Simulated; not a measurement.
# Which axis? Three views of AsP

AsP, hexagonal, space group P6₃/mmc (No. 194), a = 4.315 Å and c = 5.186 Å. This is the relaxed structure, by PBE with D4 dispersion.

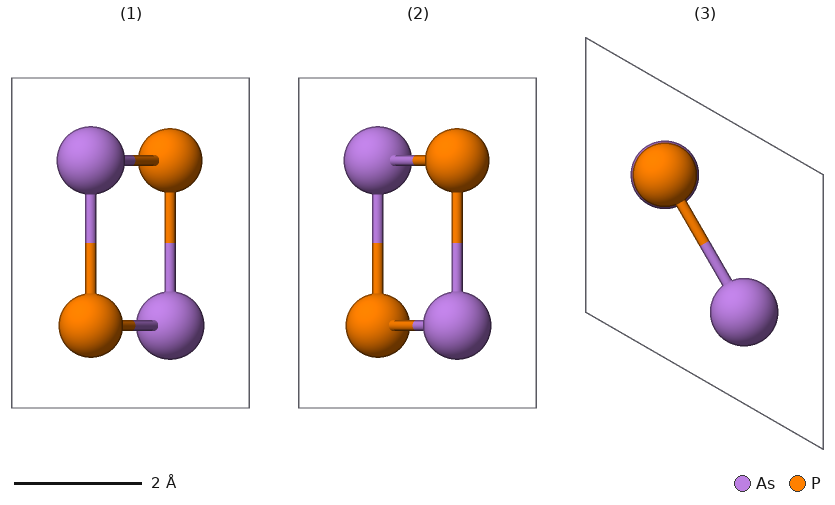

**Which panel looks down c?** Panel (3). Down c the outline of a hexagonal cell is a rhombus with angles of 60° and 120°, 4.31 Å on a side. The other two show rectangles of 3.74 by 5.19 Å, since a and b make an angle of 120° and so one of them is seen foreshortened.

Atoms that lie behind one another merge in such a view: the 4 balls drawn show at 4 places down a, 4 places down b and 2 places down c.

This arrangement was built for the calculation; it isn't taken from a measured crystal.

The run (cell relaxation, PBE+D4, AsP, 4 atoms, k-mesh 12×12×8, cutoff 420 eV) took 21 s on 2 threads of Arm Neoverse V2, shared host.
